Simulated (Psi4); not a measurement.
# C3H4F2 (SMILES C/C(F)=C\F) at B3LYP/6-31G(d) (spherical functions)

Aim: the energy change on altering one bond length of C3H4F2 at B3LYP/6-31G* (spherical functions), from 2 runs. 

Program for the calculation: Psi4 1.11.

1 further run of the same task is left out (set aside as unsound or not needed).

**1. The structure to begin with**

C3H4F2: 9 atoms, total charge 0, spin state singlet. As SMILES, `C/C(F)=C\F`. The coordinates come from a PBE0-D4/def2-TZVP relaxation.

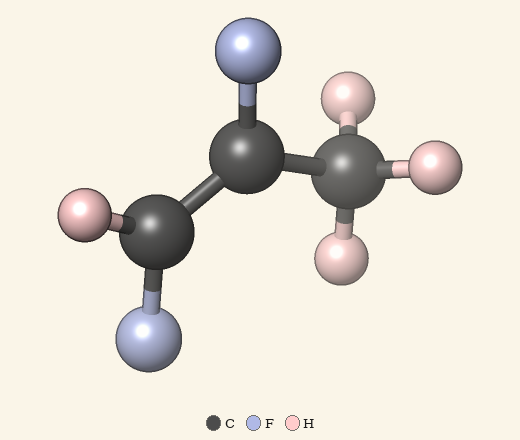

Viewed from a chosen angle; carbon dark grey, fluorine light blue, hydrogen pink.

**2. Energy and forces at B3LYP/6-31G(d) (spherical functions)**

calc.py reads:

```python
import psi4

psi4.set_memory('2200 MB')
psi4.set_num_threads(1)
psi4.core.set_output_file('psi4.out', False)

geom = psi4.geometry("""
C     -0.083600    -0.905600    -0.707100
C      0.463600     0.193800     0.110900
F      1.803900     0.306600     0.067200
C     -0.190800     1.061800     0.864700
F     -1.525900     1.018200     0.962800
H     -1.168900    -0.934100    -0.623300
H      0.324300    -1.864700    -0.376800
H      0.189000    -0.770100    -1.757300
H      0.276900     1.847900     1.441900
symmetry c1
""")

psi4.set_options({
    'basis': '6-31G*',
    'puream': True,
    'e_convergence': 1e-09,
    'd_convergence': 1e-08,
    'scf_type': 'pk',
    'dft_radial_points': 99,
    'dft_spherical_points': 590,
})

E, wfn = psi4.gradient("B3LYP", return_wfn=True)
psi4.oeprop(wfn, "DIPOLE", "MAYER_INDICES", "LOWDIN_CHARGES")
print('gradient / Eh bohr^-1')
print(E.np.round(6))
print(f'energy = {wfn.energy():.10f} Eh')
```

Launch:

```
$ python calc.py
```

psi4.out (excerpt; [...] marks lines left out):

```text
[...]
  Running in c1 symmetry.
[...]
  Nuclear repulsion =  172.975178843140895
[...]
  Multiplicity = 1
[...]
  Nalpha       = 20
  Nbeta        = 20
[...]
    Number of basis functions: 78
[...]
   @RKS iter   1:  -316.18587022033796   -2.84050e-01   7.59967e-03 DIIS/ADIIS
[...]
   @RKS iter  11:  -316.36319255007180   -6.09930e-11   8.79781e-09 DIIS
[...]
    Orbital Energies [Eh]
    ---------------------
    Doubly Occupied:
       1A    -24.700439     2A    -24.698177     3A    -10.264280
       4A    -10.253311     5A    -10.188834     6A     -1.220891
       7A     -1.216014     8A     -0.796058     9A     -0.714277
      10A     -0.590266    11A     -0.539267    12A     -0.519866
      13A     -0.478332    14A     -0.457397    15A     -0.442389
      16A     -0.411764    17A     -0.409018    18A     -0.394417
      19A     -0.356876    20A     -0.238126
[...]
  @RKS Final Energy:  -316.36319255007180
   => Energetics <=
    Nuclear Repulsion Energy =            172.9751788431408954
    One-Electron Energy =                -778.4059013164978751
    Two-Electron Energy =                 320.3966867618736956
    DFT Exchange-Correlation Energy =     -31.3291568385884496
    Empirical Dispersion Energy =           0.0000000000000000
    VV10 Nonlocal Energy =                  0.0000000000000000
    Total Energy =                       -316.3631925500718012
[...]
  -Total Gradient:
     Atom            X                  Y                   Z
    ------   -----------------  -----------------  -----------------
       1        0.002612392932     0.002659309743     0.001924620046
       2       -0.000664385376     0.000298982026     0.000309070100
       3       -0.010564238831    -0.000513821872     0.000636925653
       4       -0.002456576282    -0.004697174073    -0.003476696309
       5        0.010746861354    -0.000158175019    -0.001193105534
       6        0.002296731876     0.000482815137     0.000152723807
       7       -0.000639017836     0.002584444565    -0.000008314202
       8       -0.000363952563     0.000536837825     0.002508635829
       9       -0.000958067457    -0.001183822417    -0.000847377065
[...]
 Multipole Moments:
 ------------------------------------------------------------------------------------
     Multipole            Electronic (a.u.)      Nuclear  (a.u.)        Total (a.u.)
 ------------------------------------------------------------------------------------
 L = 1.  Multiply by 2.5417464519 to convert [e a0] to [Debye]
 Dipole X            :          0.7614595           -0.7884857           -0.0270263
 Dipole Y            :          3.3398133           -3.5230052           -0.1831919
 Dipole Z            :          2.5747576           -2.7174307           -0.1426731
 Magnitude           :                                                    0.2337634
[...]
```

Standard output:

```text
gradient / Eh bohr^-1
[[ 2.6120e-03  2.6590e-03  1.9250e-03]
 [-6.6400e-04  2.9900e-04  3.0900e-04]
 [-1.0564e-02 -5.1400e-04  6.3700e-04]
 [-2.4570e-03 -4.6970e-03 -3.4770e-03]
 [ 1.0747e-02 -1.5800e-04 -1.1930e-03]
 [ 2.2970e-03  4.8300e-04  1.5300e-04]
 [-6.3900e-04  2.5840e-03 -8.0000e-06]
 [-3.6400e-04  5.3700e-04  2.5090e-03]
 [-9.5800e-04 -1.1840e-03 -8.4700e-04]]
energy = -316.3631925501 Eh
```

Wall time 18 s (1 thread of Intel Xeon Platinum 8488C (Sapphire Rapids), shared host); peak memory 1.3 GiB.

**3. The distorted shape: a single-point energy at B3LYP/6-31G(d) (spherical functions)**

job.json reads:

```json
{
  "schema_name": "qcschema_input",
  "schema_version": 1,
  "molecule": {
    "schema_name": "qcschema_molecule",
    "schema_version": 2,
    "symbols": ["C", "C", "F", "C", "F", "H", "H", "H", "H"],
    "geometry": [0.02755788, -1.95743501, -1.54994581, 1.06161601, 0.12012989, -0.00414984, 3.59441594, 0.333291, -0.08673087, -0.36055974, 2.0065112, 1.63404618, -2.88353309, 1.92411914, 1.81942831, -2.02336189, -2.01129221, -1.39158676, 0.79837716, -3.76987134, -0.92576927, 0.54269722, -1.70137712, -3.53453618, 0.52326516, 3.49202491, 2.7247961],
    "molecular_charge": 0,
    "molecular_multiplicity": 1,
    "fix_symmetry": "c1"
  },
  "driver": "energy",
  "model": {
    "method": "b3lyp",
    "basis": "6-31G*"
  },
  "keywords": {
    "puream": true,
    "e_convergence": 1e-09,
    "d_convergence": 1e-08,
    "scf_type": "pk",
    "dft_radial_points": 99,
    "dft_spherical_points": 590,
    "scf_properties": ["MULLIKEN_CHARGES", "LOWDIN_CHARGES", "WIBERG_LOWDIN_INDICES"]
  }
}
```

Launch:

```
$ psi4 --qcschema job.json -n 1 --memory 2200MB
```

stdout (excerpt; [...] marks lines left out):

```text
[...]
  Running in c1 symmetry.
[...]
  Nuclear repulsion =  167.020993132444971
[...]
  Multiplicity = 1
[...]
  Nalpha       = 20
  Nbeta        = 20
[...]
    Number of basis functions: 78
[...]
   @RKS iter   1:  -316.17366605993817   -4.94317e-01   7.31088e-03 DIIS/ADIIS
[...]
   @RKS iter  12:  -316.33415409598592   -5.68434e-14   2.04671e-09 DIIS
[...]
  @RKS Final Energy:  -316.33415409598592
   => Energetics <=
    Nuclear Repulsion Energy =            167.0209931324449713
    One-Electron Energy =                -766.4858489283877816
    Two-Electron Energy =                 314.3637337388748278
    DFT Exchange-Correlation Energy =     -31.2330320389178837
    Empirical Dispersion Energy =           0.0000000000000000
    VV10 Nonlocal Energy =                  0.0000000000000000
    Total Energy =                       -316.3341540959859230
[...]
 Multipole Moments:
 ------------------------------------------------------------------------------------
     Multipole            Electronic (a.u.)      Nuclear  (a.u.)        Total (a.u.)
 ------------------------------------------------------------------------------------
 L = 1.  Multiply by 2.5417464519 to convert [e a0] to [Debye]
 Dipole X            :          0.6967868           -0.7128715           -0.0160848
 Dipole Y            :          3.4105804           -3.6232999           -0.2127195
 Dipole Z            :          2.6373361           -2.8045299           -0.1671938
 Magnitude           :                                                    0.2710389
[...]
  Mulliken Charges: (a.u.)
   Center  Symbol    Alpha    Beta     Spin     Total
       1     C     3.26204  3.26204  0.00000 -0.52408
       2     C     2.83286  2.83286  0.00000  0.33429
       3     F     4.64842  4.64842  0.00000 -0.29683
       4     C     2.96426  2.96426  0.00000  0.07148
       5     F     4.63907  4.63907  0.00000 -0.27815
       6     H     0.40962  0.40962  0.00000  0.18075
       7     H     0.41082  0.41082  0.00000  0.17836
       8     H     0.41084  0.41084  0.00000  0.17832
       9     H     0.42207  0.42207  0.00000  0.15586
   Total alpha = 20.00000, Total beta = 20.00000, Total charge = -0.00000
[...]
```

The result, in JSON:

```text
{
 "driver": "energy",
 "model": {
  "method": "b3lyp",
  "basis": "6-31G*"
 },
 "success": true,
 "return_result": -316.3341540959859,
 "properties": {
  "calcinfo_nbasis": 78,
  "calcinfo_nmo": 78,
  "calcinfo_nalpha": 20,
  "calcinfo_nbeta": 20,
  "calcinfo_natom": 9,
  "nuclear_repulsion_energy": 167.02099313244497,
  "return_energy": -316.3341540959859,
  "scf_one_electron_energy": -766.4858489283878,
  "scf_two_electron_energy": 314.3637337388748,
  "scf_xc_energy": -31.233032038917884,
  "scf_dipole_moment": [-0.016084764590800327, -0.21271952003917738, -0.16719382619190482],
  "scf_total_energy": -316.3341540959859,
  "scf_iterations": 12
 }
}
```

It took 14 s on 1 thread of Intel Xeon Platinum 8488C (Sapphire Rapids), shared host; peak memory 1.2 GiB.

**4. Summary of results**

Level: B3LYP/6-31G* (spherical functions).

| quantity | value |
| --- | --- |
| first shape: total energy | -316.36319 Eh |
| first shape: dipole moment | 0.59 D |
| first shape: HOMO energy | -6.48 eV |
| first shape: LUMO energy | 0.88 eV |
| first shape: HOMO–LUMO gap | 7.36 eV |
| first shape: largest force on an atom | 0.556 eV/Å |
| distorted shape: total energy | -316.33415 Eh |
| distorted shape: dipole moment | 0.69 D |
| distorted shape: HOMO energy | -5.82 eV |
| distorted shape: LUMO energy | -0.15 eV |
| distorted shape: HOMO–LUMO gap | 5.68 eV |
| energy change with the C2–C4 bond stretched from 1.323 to 1.521 Å | 0.790 eV |

With the C2–C4 bond stretched from 1.323 to 1.521 Å the energy rises by 0.79 eV (76.2 kJ/mol). The first shape isn't relaxed at this level, so the change isn't measured from a minimum. The largest force (first shape) is 0.56 eV/Å: the shape isn't a stationary point for this species at this level. Mulliken charges (distorted shape) run from -0.52 on C1 to +0.33 on C2; they depend strongly on the basis.
